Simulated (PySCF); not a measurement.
## A study: C₂H₂N₂, SMILES `C1=NN=C1`

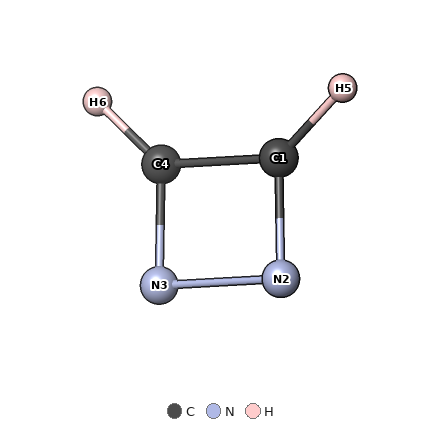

The molecule, with its atoms numbered as below. No frequency check shows the geometry to be a minimum.

Coordinates in Å:

```
C1       0.7514    0.5883    0.0000
N2       0.7777   -0.6884    0.0000
N3      -0.7777   -0.6884    0.0000
C4      -0.7514    0.5883    0.0000
H5       1.5675    1.2893    0.0000
H6      -1.5675    1.2893    0.0000
```

Part 1: Bonding charge

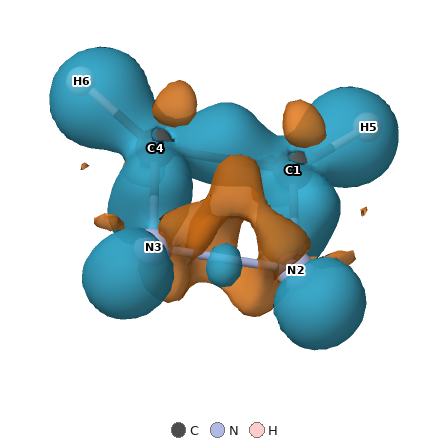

Deformation density (molecule less spherical, spin-averaged free atoms at the same positions), surfaces at ±0.12 e/Å³; light blue: gain, orange: loss.

PySCF calculation, ωB97X/def2-SVP, gas phase; geometry: GFN2-xTB. This is a single-reference result, which may miss multireference character in this system.

> Describe the bonding that the map shows.

C1–H5 and C4–H6: +0.78 e/Å³ at the bond critical point (bond length 1.08 Å, Mayer order 1.0). C1–N2 and N3–C4: +0.73 e/Å³ at the bond critical point (bond length 1.28 Å, Mayer order 2.0). C1–C4: +0.49 e/Å³ at the bond critical point (bond length 1.50 Å, Mayer order 0.9). N2–N3: +0.23 e/Å³ at the bond critical point (bond length 1.55 Å, Mayer order 0.9). In all, 1.6 electrons gather in the regions of gain relative to the promolecule.

> Where do the Hirshfeld charges lie?

The highest Hirshfeld charge is on H5 and H6 (+0.07 e), the lowest on N2 and N3 (−0.12 e).

```
atom  charge (e)
  C1       +0.04
  N2       −0.12
  N3       −0.12
  C4       +0.04
  H5       +0.07
  H6       +0.07
```

Part 2: Local ionisation energy

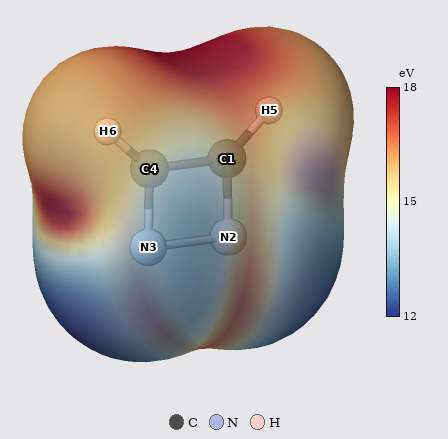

Average local ionisation energy on the surface of electron density 0.001 a.u.

> Locate the minima of the map.

The lowest value is 12.1 eV, 1.9 Å from N3, and at like points elsewhere. Further minima include 15.9 eV, 1.3 Å from H5. For comparison, the highest occupied orbital lies at −10.3 eV.

Part 3: Removing or adding an electron

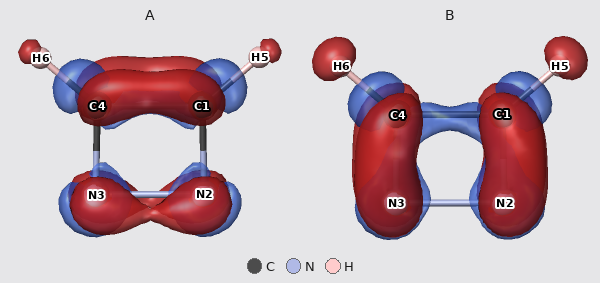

The two Fukui functions at ±0.05 e/Å³ (red positive, blue negative).

Method: M06-2X/def2-TZVP; geometry: GFN2-xTB; program: PySCF. This is a single-reference result, which may miss multireference character in this system.

> Which panel is f⁻ (electron removed) and which f⁺ (electron added)?

A is f⁺, B is f⁻. f⁻ (Hirshfeld-condensed) is largest on N2 and N3 (0.23 each) and C1 and C4 (0.19 each); the vertical ionisation energy is 10.55 eV (the stability of the cation's solution wasn't checked). f⁺ (Hirshfeld-condensed) is largest on C1 and C4 (0.20 each) and N2 and N3 (0.20 each); the vertical electron affinity is 0.51 eV (the stability of the anion's solution wasn't checked; the anion's highest orbital has positive energy, so this value and f⁺ depend on the basis).

> What chemical potential and hardness follow from the two energies?

μ = −(I + A)/2 = −5.53 eV and η = I − A = 10.04 eV.

Part 4: The π system

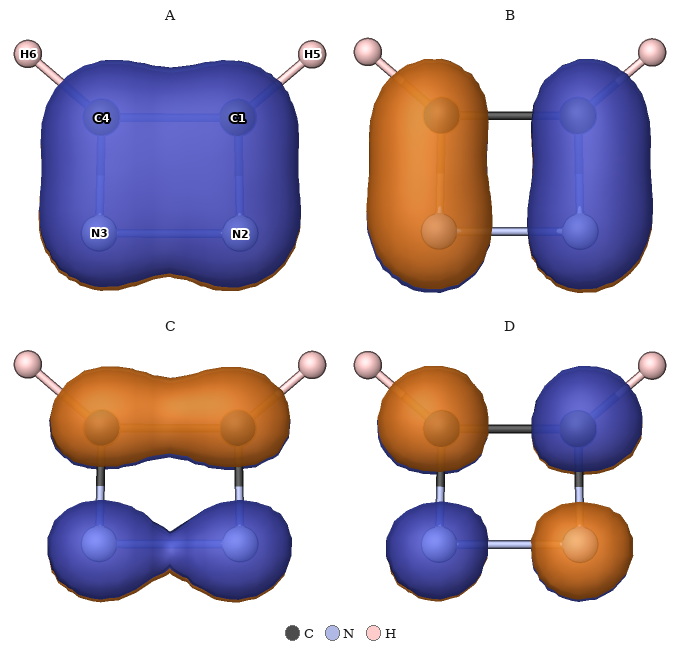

Natural orbitals of the π active space, CASSCF(4,4), singlet state, in order of falling occupation.

PySCF calculation, 6-31G* basis, gas phase; geometry: GFN2-xTB.

> What are the natural occupation numbers?

A 1.92, B 1.84, C 0.16, D 0.08.

> How multiconfigurational is the state?

The leading determinant weighs 0.88; the effective number of unpaired electrons, Σ n²(2−n)², is 0.22; the most occupied of the weakly occupied orbitals holds 0.16 e, as in an ordinary closed-shell π system. The active space lowers the energy by 2.12 eV against Hartree–Fock.

> Where does the lowest triplet lie relative to the singlet, at this geometry and within this active space?

2.21 eV above it by strongly contracted NEVPT2 (+2.47 eV by CASSCF); a small basis tends to put such gaps a few tenths of an eV too high. This is a vertical energy for π states alone; a state that uses lone pairs or σ orbitals may lie lower.

Cost: 3 timed runs behind this (inputs of 6 atoms) took 4.1 to 91 s of wall time each, on one thread of Arm Neoverse V2. The hosts were shared with other jobs, which can slow a run.
